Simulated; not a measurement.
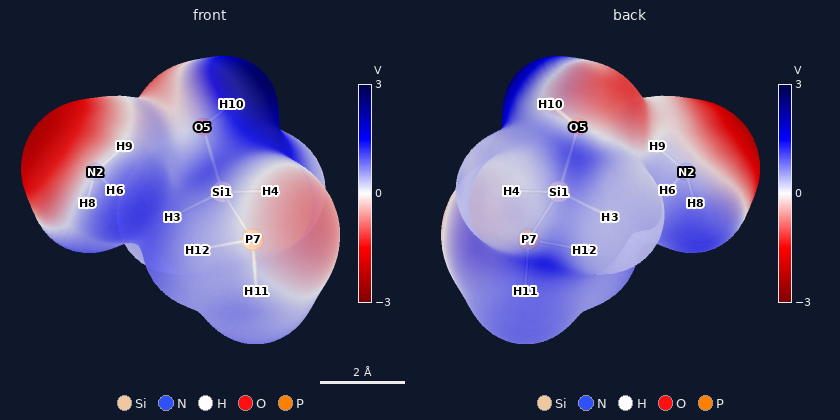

The picture shows: H₅OPSi···NH₃. The molecular electrostatic potential painted on the density surface at 0.002 e/bohr³, seen from the front and from behind; red is negative and blue positive.

These are results of RKS PBE0-D4/def2-SVP, not measurements.

Input

```
crystal:
  periodic: [false, false, false]
  atoms:
    - { symbol: Si, position_ang: [-0.698836, 0.935403, 0.253319] }
    - { symbol: "N", position_ang: [0.502743, -1.952487, 0.230173] }
    - { symbol: H, position_ang: [-1.717636, -0.146133, 0.273807] }
    - { symbol: H, position_ang: [-1.430949, 2.237014, 0.389275] }
    - { symbol: O, position_ang: [0.296765, 0.74837, 1.588233] }
    - { symbol: H, position_ang: [0.449688, -1.348041, -0.589149] }
    - { symbol: P, position_ang: [0.49898, 1.146339, -1.591417] }
    - { symbol: H, position_ang: [-0.441777, -2.283661, 0.414408] }
    - { symbol: H, position_ang: [0.754685, -1.34865, 1.012059] }
    - { symbol: H, position_ang: [0.839711, 1.500257, 1.840613] }
    - { symbol: H, position_ang: [-0.426177, 0.468467, -2.441709] }
    - { symbol: H, position_ang: [1.372801, 0.043222, -1.379611] }
basis:
  gaussian: { orbitals: def2-SVP }
hamiltonian:
  xc: pbe0
  dispersion: d4
relax:
  f_tol: 0.03
  max_steps: 50
output:
  orbitals: {}
```

Command:

```sh
dft run input.yaml --threads 2 --pin off --max-ram 3072MiB --backend cpu --events-out ev --progress --plain --runs-dir out
```

The fields are those of the run's last geometry, not of the input's.

Q: Where is the surface potential most negative and most positive?

A: The most negative region (about −2.2 V) lies over N2, the most positive (about +2.8 V) over H10. N2 is a likely acceptor of a hydrogen bond.

The PBE0-D4/def2-SVP relaxation behind this (12 atoms in its input) took 52 s (wall time) on 2 threads of Intel Xeon 6975P-C (Granite Rapids), with a peak memory of 0.25 GiB. The host was shared, so the time is rough. The program was a development build.
